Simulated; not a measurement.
# Rh/LiH/Pt: predicting the conductance of a thicker barrier

**Method.** Plane waves with PAW datasets, PBE. Interfaces are relaxed in a short slab (with D3(BJ) where the barrier is layered), set between ideal electrode layers that go on as semi-infinite leads, and the zero-bias conductance G at 300 K comes from T(E) on a typed mesh. The error is the largest of the program's estimates from energy step, mesh, the leads' potential steps and neutrality; its separate bound for narrow resonances between the energies solved isn't counted and can be far larger. The lower electrode is Rh (fcc 001), the upper Pt (fcc 001) and the barrier LiH (rock salt 001), on a net of side 2.772 Å; d is the distance between the electrodes' last planes.

The runs shown:

| planes in the barrier | d (Å) | G (S/m²) | error (%) | lead step (meV) |
| --- | --- | --- | --- | --- |
| 2 | 7.91 | 1.80e14 | 7 | 13 |
| 3 | 9.91 | 1.10e14 | 8 | 13 |
| 4 | 11.91 | 6.37e13 | 8 | 14 |
| 5 | 13.91 | 3.66e13 | 9 | 14 |

Task: A further run has 6 planes, d = 15.91 Å. Fit G ∝ exp(−βd) to the rows shown and predict its conductance.

A: Take y = ln G: 32.82, 32.33, 31.79 and 31.23. The means are d = 10.91 Å and y = 32.04; Σ(Δd Δy) = −5.32 and Σ(Δd)² = 20.00, so the slope is −0.266 Å⁻¹ (β = 0.266 Å⁻¹). At d = 15.91 Å, y = 32.04 − 0.266 × 5.00 = 30.71, or G = 2.18e13 S/m².

What the calculation gave: The run gave 2.09e13 S/m², with an error estimate of 11 % and a lead step of 14 meV. The prediction is 1.04 times that, a miss under 10 %.

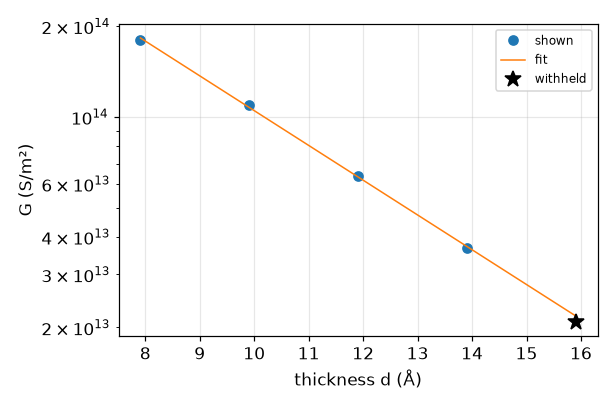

Fit and withheld run.

Caveats: The interfaces are ideal, one cell wide, strained to a common net and relaxed from one registry with their symmetry kept. PBE's gaps are too small, so true decay constants are likely larger where the Fermi level lies deep in a gap. No spin-orbit coupling, phonons, disorder or image charges enter. The rows shown are chosen by tests on error estimates (under 100 to 120 %), lead steps (under 150 meV, though the program warns over 25), intact interfaces and, for fits, a steady trend in the rows shown; the data set holds 414 series of this kind, and not all pass.

Wall times in the study that this comes from, which may hold more runs than are used here (PBE, cutoff 420 eV), all on 4 threads of Arm Neoverse V1, shared host:

| run | formula | atoms | k-mesh | wall time |
| --- | --- | --- | --- | --- |
| cell relaxation | Rh | 2 | 12×12×8 | 3.9 s |
| cell relaxation | Pt | 2 | 12×12×8 | 4.9 s |
| relaxation of atoms | LiHPtRh | 16 | 8×8×1 | 37 s |
| SCF and transmission | Li2H2Pt8Rh11 | 23 | 10×10×1 | 3.4 min |
| SCF and transmission | Li3H3Pt8Rh11 | 25 | 10×10×1 | 4.6 min |
| SCF and transmission | Li4H4Pt8Rh11 | 27 | 10×10×1 | 4 min |
| SCF and transmission | Li5H5Pt8Rh11 | 29 | 10×10×1 | 5.9 min |
| SCF and transmission | Li6H6Pt8Rh11 | 31 | 10×10×1 | 4.8 min |
